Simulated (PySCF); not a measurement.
C4H9CuS2 (SMILES [SH][Cu]<-[S]1CCCC1)

The calculation's input:

```
{"job": {"kind": "uv", "xc": "CAM-B3LYP", "basis": "def2-SVPD", "ip": false, "nstates": 15}, "charge": 0, "multiplicity": 1}
Cu    -1.262549    -0.636061    -1.808662
S     -1.282137    -0.694288     0.412870
C     -0.825880     1.073365     0.726759
C      0.637835     1.071437     1.160177
C      1.323320    -0.107261     0.479699
C      0.423209    -1.306878     0.714416
H     -1.503089     1.473405     1.493418
H     -0.983940     1.626781    -0.208460
H      1.113304     2.031200     0.907293
H      0.701271     0.952441     2.253935
H      1.414908     0.076193    -0.604220
H      2.334396    -0.285352     0.877503
H      0.610982    -2.148663     0.034640
H      0.476846    -1.667240     1.753058
S     -1.025745    -0.426833    -3.925094
H     -2.187091    -1.066216    -4.200922
```

Command:

```sh
OMP_NUM_THREADS=1 python probes_run.py task.json out
```

Geometry: PBE0-D3(BJ)/def2-SVP.

Method: PySCF 2.14.0, CAM-B3LYP/def2-SVPD, SCF density, gas phase.

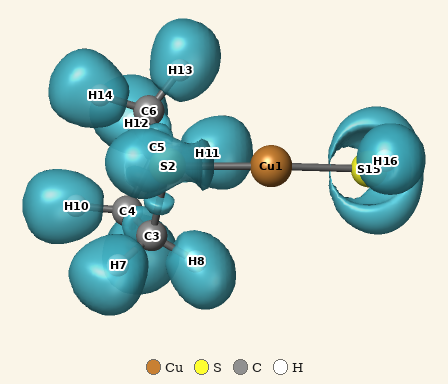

Figure 1. Isosurface of the electron localisation function at 0.85 (cyan), seen at a tilt. Only the valence region is drawn (cores and ρ < 0.01 e/Å³ removed).

Q: Where are the electrons localised?

A: The ELF exceeds this value in three regions between bonded C–C atoms (shared pairs), two regions between bonded C–S atoms (shared pairs), nine regions around hydrogen nuclei, one lobe on S, pointing away from the bonds (lone pairs) and one region wrapped around S (its valence shell). Along the contacts the grid gives the following. C–C (1.52 Å): the ELF peaks at about 0.95 between the atoms, as expected for a covalent bond. C–S (1.84 Å): the ELF peaks at about 0.95 between the atoms (a shared electron pair).

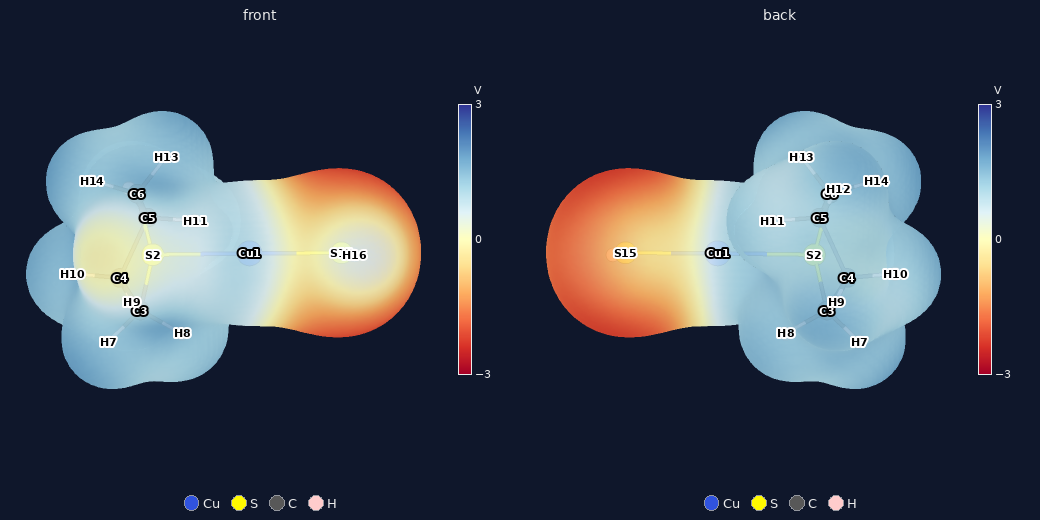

Figure 2. The molecular electrostatic potential painted on the density surface at 0.004 e/bohr³, seen from the front and from behind; the colour scale runs from red (negative) to blue (positive).

Q: Where is the surface potential most negative and most positive?

A: The most negative region (about −2.2 V) lies over S15, the most positive (about +1.8 V) over C4, C6, H7 and H14.

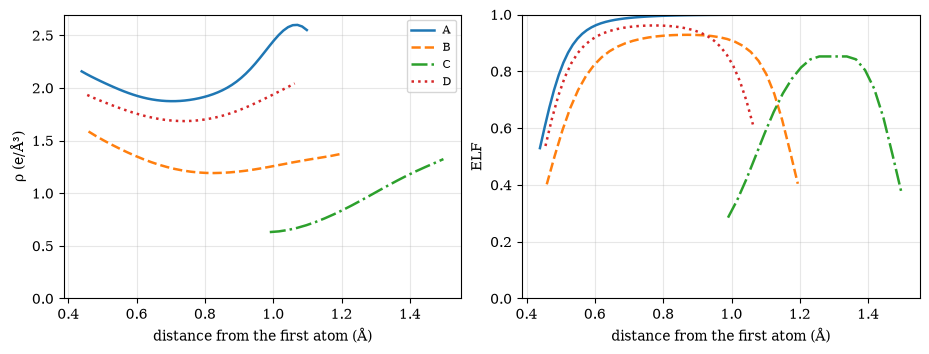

Figure 3. Electron density and ELF along straight lines between neighbouring atoms. The curves leave out the atomic cores.

Q: Which curve belongs to which contact (Cu–S, C–C, C–H and C–S)? The first atom named is at distance zero.

A: Curve A: C–H (1.10 Å): ρ is about 2 e/Å³ halfway; the ELF climbs to about 1 towards the hydrogen, as it does in any bond to H (an ordinary covalent bond to hydrogen). Curve B: C–S (1.84 Å): ρ is about 1.2 e/Å³ halfway; the ELF peaks at about 0.95 between the atoms: a shared electron pair. Curve C: Cu–S (2.14 Å): the density is about 0.67 e/Å³ at the midpoint; the ELF peaks at about 0.85 in the valence shell of S, 0.9 Å from its nucleus, and is about 0.50 at the midpoint. Curve D: C–C (1.52 Å): the density is about 1.7 e/Å³ at the midpoint; the ELF peaks at about 0.95 between the atoms, as expected for localised, covalent bonding.

Timing: the TDDFT CAM-B3LYP/def2-SVPD run behind this (16 atoms in its input) needed 1.9 min on one thread of Arm Neoverse V2, with a peak memory of 1.4 GiB. The host was shared with other jobs, which can slow a run.
